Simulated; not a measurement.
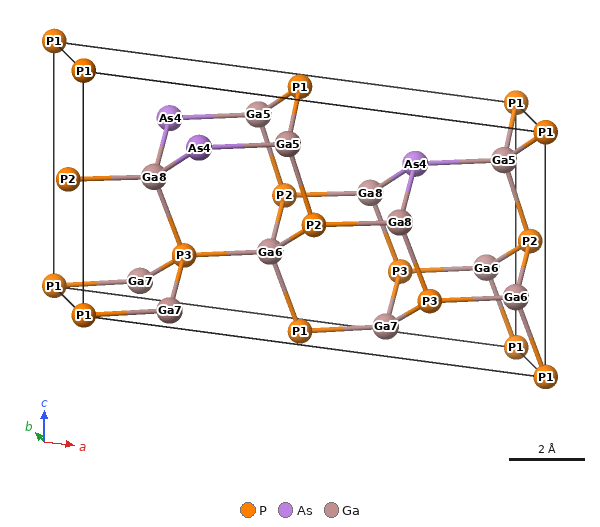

Figure 1. The input geometry (ball-and-stick view of the cell 2 times as large as that of the calculation, set on its symmetry axes, seen slightly off an axis; atoms are numbered from 1 in the order of the input). An atom can appear more than once, as a periodic image.

# Run report: Ga4AsP3, band-structure calculation

- system: Ga4AsP3 (Cm, 8 atoms in the cell)
- method: DFT, r2SCAN, plane waves, PAW, no spin polarisation

The structure was built on a prototype by a generator; it need not be a known phase. The geometry comes from this level: r2SCAN. Figures and captions count atoms from 1; the log counts them from 0 in places.

## The program's output
```
scf.n_extra_bands = 6 over 41 filled bands (N_el = 82.0): the run solves 47 bands
Engine: dft, aarch64-unknown-linux-gnu
Pseudopotentials: kind: paw
Pseudopotential: P, paw, valence charge 5, recommended cutoff 500 eV (meta_gga), P.paw
Pseudopotential: As, paw, valence charge 15, recommended cutoff 500 eV (meta_gga), As.paw
Pseudopotential: Ga, paw, valence charge 13, recommended cutoff 500 eV (meta_gga), Ga.paw
Functional definition: r2SCAN
  parameter k0 = 0.174
  parameter k1 = 0.065
  parameter a1 = 4.9479
  exchange = r2scan_x(k0 = k0, k1 = k1, a1 = a1)
  correlation = r2scan_c
Crystal: 8 atoms, lattice volume = 166.745 Å³
Basis set: ecut = 500 eV, 4255 PW (Γ), exchange–correlation on 200×200×200 points (64 copies of the dense FFT grid, shifted against one another)
Bands: 47, of which v1, the nominal top of the filled ones, is band 41 counted from 1 (40 counted from 0)
Symmetry: 2 space group operations
Space group: Cm (ITA 8), of the structure as read, at distance tolerance 5.5e-5 Å
k-points: 78 of 256 (time reversal used)
Non-local potential: P, projectors of the file, l = 0: 2, l = 1: 2, l = 2: 2
Non-local potential: As, projectors of the file, l = 0: 2, l = 1: 2, l = 2: 3, l = 3: 1
Non-local potential: Ga, projectors of the file, l = 0: 2, l = 1: 2, l = 2: 3, l = 3: 1
PAW form: soft (Blöchl's): semilocal exchange-correlation on the pseudo side does not see the compensation charge
PAW frozen core: P, regenerated for the run's functional (the file was generated under x = pbe(κ = 0.804, μ = 0.2195149727645171), c = pbe(β = 0.06672455060314922))
PAW frozen core: As, regenerated for the run's functional (the file was generated under x = pbe(κ = 0.804, μ = 0.2195149727645171), c = pbe(β = 0.06672455060314922))
PAW frozen core: Ga, regenerated for the run's functional (the file was generated under x = pbe(κ = 0.804, μ = 0.2195149727645171), c = pbe(β = 0.06672455060314922))
PAW one-centre angular grid: P, 302 points (default); XC on 160 Gauss nodes
PAW one-centre angular grid: As, 590 points (default); XC on 160 Gauss nodes
PAW one-centre angular grid: Ga, 590 points (default); XC on 160 Gauss nodes
Initial density: superposition of atomic densities (neutral atoms: chi_scale 0, normalization atom), corrected by the library's trained network
Initial wavefunctions: pseudopotential atomic-orbital guess
Functional: x = r2scan, c = r2scan; τ floored in thin density (d = 2e-4 eV/Å³)
SCF iter   1: F=—  HF=-22307.136521 eV  |F-HF|=—  |Δ(HF+E_count)|=         —  Δρ=8.51e-3  dr2=7.51e-2  dr2_τ=2.58e-2  ethr=1.77e-3  ⟨swp⟩=5.9  Hψ=12449  notcnv=0  defer=270
preconditioner: auto → Resta (q_TF=auto, 2.424 Å⁻¹)  ε∞=3.9  [insulator: Δε(μ)=1.724 eV  Ē_g=14.298 eV  n_scr=40 (ndim 8)  ℏωp=24.4 eV  f_vac=0.026  ε∞_Penn≈3.9]
SCF iter   2: F=—  HF=-22307.168540 eV  |F-HF|=—  |Δ(HF+E_count)|=   3.20e-2  Δρ=2.03e-3  dr2=4.89e-3  dr2_τ=3.50e-4  ethr=9.16e-5  ⟨swp⟩=3.0  Hψ=7790  notcnv=0  defer=312
SCF iter   3: F=—  HF=-22307.166724 eV  |F-HF|=—  |Δ(HF+E_count)|=   1.82e-3  Δρ=1.88e-3  dr2=2.73e-3  dr2_τ=4.05e-5  ethr=5.97e-6  ⟨swp⟩=2.0  Hψ=6522  notcnv=0  defer=312
SCF iter   4: F=—  HF=-22307.167035 eV  |F-HF|=—  |Δ(HF+E_count)|=   3.11e-4  Δρ=3.31e-4  dr2=1.55e-4  dr2_τ=3.52e-6  ethr=3.33e-6  ⟨swp⟩=2.4  Hψ=5509  notcnv=0  defer=312
SCF iter   5: F=—  HF=-22307.167049 eV  |F-HF|=—  |Δ(HF+E_count)|=   1.43e-5  Δρ=8.41e-5  dr2=1.42e-5  dr2_τ=5.57e-7  ethr=1.89e-7  ⟨swp⟩=2.0  Hψ=6753  notcnv=0  defer=312
SCF iter   6: F=—  HF=-22307.167027 eV  |F-HF|=—  |Δ(HF+E_count)|=   2.26e-5  Δρ=3.77e-5  dr2=3.30e-6  dr2_τ=9.79e-8  ethr=1.73e-8  ⟨swp⟩=2.2  Hψ=6783  notcnv=0  defer=305
SCF iter   7: F=—  HF=-22307.167028 eV  |F-HF|=—  |Δ(HF+E_count)|=   1.68e-6  Δρ=7.31e-6  dr2=1.37e-7  dr2_τ=3.20e-9  ethr=4.03e-9  ⟨swp⟩=2.8  Hψ=7189  notcnv=0  defer=305
SCF iter   8: F=-22307.167028 eV  HF=-22307.167028 eV  |F-HF|=5.03e-8  |Δ(HF+E_count)|=   6.51e-8  Δρ=3.90e-6  dr2=2.41e-8  dr2_τ=6.79e-10  ethr=1.22e-10  ⟨swp⟩=14.6  Hψ=19180  notcnv=0
SCF 1 converged in 8 iterations: F = -22307.167028 eV  dr2 = 2.41e-8
  greatest PAW one-centre occupation: 0.999 electrons in one spin orbital (limit 2), on the As atom at site 3 (counted from 0), in its partial waves of l = 2
```

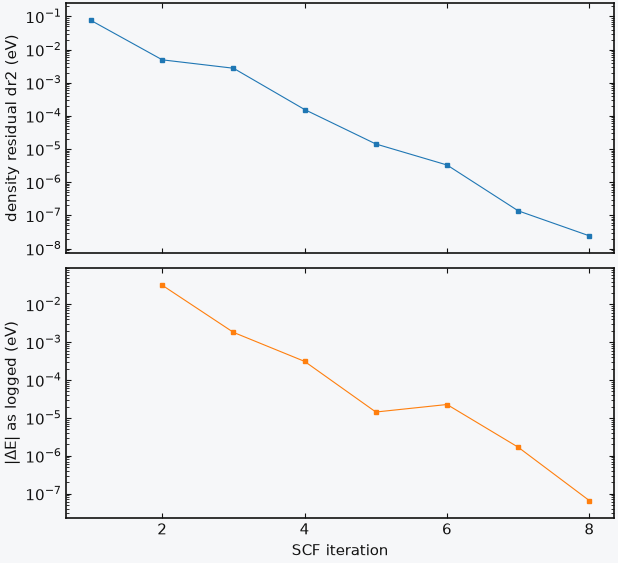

Figure 2. Convergence of the self-consistent field: density residual dr2 and size of the energy change against the SCF iteration. The residual falls at every step.

```
NSCF: frozen V_eff on 9 k-points
SCF converged after 8 iterations
Free energy (F): -22307.167028 eV
Harris-Foulkes:  -22307.167028 eV  (|F-HF|=5.03e-8)
Internal energy: -22307.167028 eV  (E = F + TS)
E sigma→0 (E₀):  -22307.167028 eV
Fermi energy:    7.218816 eV
--- Per-component energies (eV) ---
  E_band       = -538.114739
  E_kinetic    = 774.717904
  E_local      = -10886.756828  (includes V_loc(G=0)·N_el)
  E_nonlocal   = 1138.363800
  E_hartree    = 5216.515415
  E_xc         = -499.456457
  E_vxc        = -518.246592  (∫ρ·V_xc dr)
  E_paw        = -11591.518782  (= ΣΔE_a)
  E_vpaw       = -1504.773164  (= ΣTr[D̂ρ^β])
  E_aug_tail   = -0.000192  (compensation charges beyond the density's cutoff)
  E_vtau       = 25.550449  (kinetic-family band-sum trace: ∫τ·v_τ [+ j·A + Jᵃ·Aᵃ] dr)
  E_ewald      = -6454.689675
  E_core_change = -4.342214  (= ΣΔE_core)
  E_smearing   = -0.000000  (= −TS)
  E_closure    = -0.000000  (closes the sum)
  Σ components = -22307.167028   (vs F -22307.167028, Δ=0.00e0)
--- Forces (eV/Å), atoms counted from 1 ---
  atom   1  P      0.00023957     0.00000000    -0.00031917
  atom   2  P     -0.00236475     0.00000000    -0.00015233
  atom   3  P      0.00083987     0.00000000     0.00140679
  atom   4  As     0.00100770     0.00000000    -0.00134771
  atom   5  Ga     0.00158376     0.00000000    -0.00008388
  atom   6  Ga    -0.00042651     0.00000000     0.00035523
  atom   7  Ga    -0.00126288     0.00000000     0.00061187
  atom   8  Ga     0.00038257     0.00000000    -0.00047124
  max |Σ_I F_I| component: 6.83e-7 eV/Å
--- Stress (GPa, compression-positive) ---
        0.014530       0.000000       0.009751
        0.000000      -0.060439       0.000000
        0.009751       0.000000       0.028435
  P = ⅓ Tr σ = -0.0058 GPa (-0.058 kbar)
--- Band table (eV; the first three rows and the last of 78) ---
  k-point 0: bands = ["-28.3332", "-28.3307", "-28.3303", "-28.3198", "-28.3164", "-8.0129", "-7.9910", "-7.9729", "-7.9103", "-7.9081", "-7.8801", "-7.8723", "-7.8661", "-7.8490", "-7.8388", "-7.8281", "-7.8122", "-7.8037", "-7.8023", "-7.7997", "-7.7832", "-7.7750", "-7.7520", "-7.7162", "-7.7082", "-5.8951", "-3.8365", "-3.5146", "-3.4223", "0.3258", "0.7996", "0.8782", "3.8022", "3.8715", "4.9289", "5.0963", "5.9752", "6.0093", "7.1607", "7.1897", "7.2188", "8.9999", "9.1817", "9.7419", "9.9601", "11.2902", "11.3047"]
  k-point 1: bands = ["-28.3332", "-28.3307", "-28.3303", "-28.3198", "-28.3164", "-8.0080", "-7.9919", "-7.9649", "-7.9170", "-7.9052", "-7.8795", "-7.8764", "-7.8668", "-7.8453", "-7.8395", "-7.8292", "-7.8128", "-7.8068", "-7.8049", "-7.8004", "-7.7814", "-7.7752", "-7.7549", "-7.7172", "-7.7090", "-5.7044", "-4.3460", "-3.6812", "-3.1035", "0.4390", "0.5740", "2.0232", "3.0769", "4.8406", "4.9463", "5.0023", "5.3190", "5.7706", "5.8187", "6.8102", "6.8509", "9.7507", "9.9276", "10.0292", "10.2606", "11.1239", "11.8309"]
  k-point 2: bands = ["-28.3332", "-28.3307", "-28.3303", "-28.3198", "-28.3164", "-7.9996", "-7.9964", "-7.9499", "-7.9331", "-7.8976", "-7.8829", "-7.8800", "-7.8669", "-7.8410", "-7.8401", "-7.8289", "-7.8141", "-7.8103", "-7.8074", "-7.8015", "-7.7790", "-7.7752", "-7.7584", "-7.7183", "-7.7097", "-5.2011", "-5.1137", "-3.4119", "-3.2998", "0.6164", "0.7205", "3.3633", "3.3814", "3.6926", "3.8752", "5.2138", "5.3906", "5.8485", "5.9368", "6.1153", "6.2347", "9.9754", "10.1152", "10.2448", "10.5966", "11.3040", "11.3810"]
  k-point 77: bands = ["-28.3332", "-28.3307", "-28.3303", "-28.3198", "-28.3164", "-8.0026", "-7.9882", "-7.9579", "-7.9454", "-7.8973", "-7.8826", "-7.8776", "-7.8646", "-7.8410", "-7.8309", "-7.8281", "-7.8159", "-7.8159", "-7.8074", "-7.8026", "-7.7793", "-7.7730", "-7.7572", "-7.7174", "-7.7090", "-4.7564", "-4.6184", "-4.2403", "-4.1213", "1.9718", "2.0589", "2.3385", "2.4855", "4.5912", "4.7632", "4.9193", "4.9993", "5.1191", "5.1565", "6.2642", "6.6473", "9.6098", "9.7503", "10.2296", "10.4017", "11.0393", "11.1717"]
```

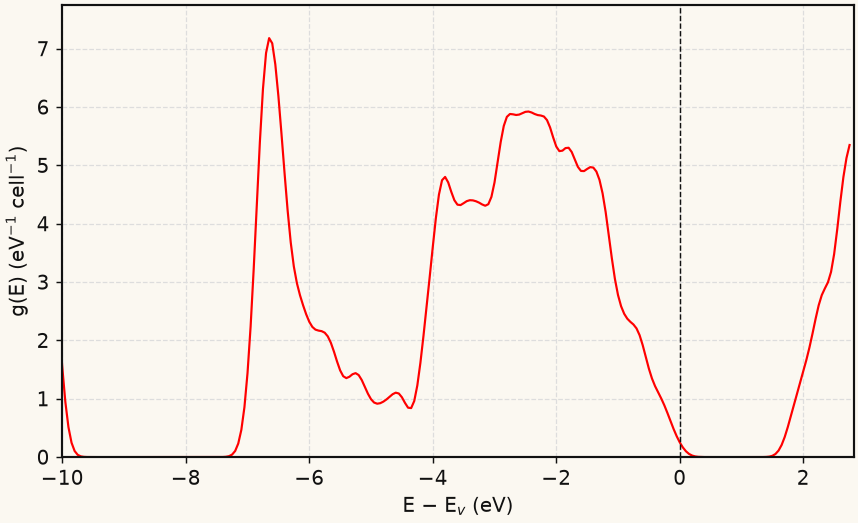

Figure 3. Density of states (the curve is built from the levels of the k mesh with Gaussians 0.3 eV wide, which also blur the band edges), with energies from the valence-band top. There is a gap of 1.77 eV on the k-point mesh. Small ripples come from the finite k-point mesh.

This output came from the following input.

## Input
```yaml
crystal:
  lattice:
    - [6.4532258498, -1.9468894901, -0.0012186754]
    - [6.4532258498, 1.9468894901, -0.0012186754]
    - [-1.1745671851, 0.0, 6.6361838909]
  atoms:
    - { symbol: P, position: [0.0007910688, 0.0007910688, 0.0027238023] }
    - { symbol: P, position: [0.4990818162, 0.4990818162, 0.4972794932] }
    - { symbol: P, position: [0.7497764886, 0.7497764886, 0.2496381031] }
    - { symbol: As, position: [0.2503621718, 0.2503621718, 0.7503783499] }
    - { symbol: Ga, position: [0.4424919999, 0.4424919999, 0.8138580595] }
    - { symbol: Ga, position: [0.9361653293, 0.9361653293, 0.3124435838] }
    - { symbol: Ga, position: [0.1864514489, 0.1864514489, 0.0692336019] }
    - { symbol: Ga, position: [0.6848796764, 0.6848796764, 0.5544450065] }
kpoints:
  mp_grid: { grid: [8, 8, 4] }
  band_path:
    path:
      - [0.0, 0.0, 0.0]
      - [-0.2734689848, 0.2734689848, 0.0]
      - [-0.7265310152, -0.2734689848, 0.0]
      - [-0.5, -0.5, 0.0]
      - [-0.5, -0.5, 0.5]
      - [-0.7343726921, -0.2656273079, 0.5]
      - [-0.2656273079, 0.2656273079, 0.5]
      - [0.0, 0.0, 0.5]
      - [-0.5, 0.0, 0.5]
    npoints: 1
hamiltonian:
  xc: r2scan
scf:
  occupations: { method: fixed }
  n_extra_bands: 6
output:
  forces: true
  stress: true
  eigenvalues: true
```

Run as:
```bash
dft run input.yaml --threads 4 --pin off --max-ram 6451MiB --backend cpu --events-out ev --progress --plain --runs-dir out
```

## Results in brief

| quantity | value |
| --- | --- |
| outcome | converged |
| space group (tolerance 0.01 Å) | Cm (8) |
| electrons treated | 82 |
| free energy | −22307.1670 eV |
| Fermi energy | 7.219 eV |
| gap on the k-point mesh | 1.77 eV |
| pressure | −0.01 GPa |
| largest force (length of the vector) | 0.002 eV/Å |
| hardware | 4 threads of Arm Neoverse V2, 24 GiB of memory available, shared host |
| wall time | 37 s (CPU time 2.4 min) |
| peak memory | 1.2 GiB |
